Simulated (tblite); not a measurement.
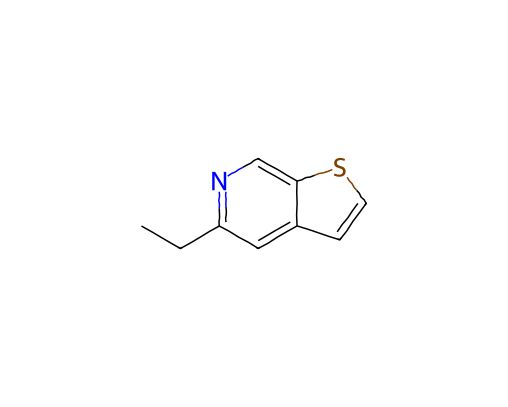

Simulated data, not a measurement (program: tblite).

**Transcribe the drawing into SMILES.**

CCc1cc2ccsc2cn1

**Give the formula, hydrogens included.**

C9H9NS.

**An optimisation with GFN2-xTB gave a structure of which point group?**

C1. Other conformers may differ.

The GFN2-xTB harmonic vibrations run behind this (20 atoms in its input) took 0.5 s of wall time on 2 threads of AMD EPYC 9R45, with a peak memory of 0.18 GiB. The host was shared with other jobs, which can slow a run.
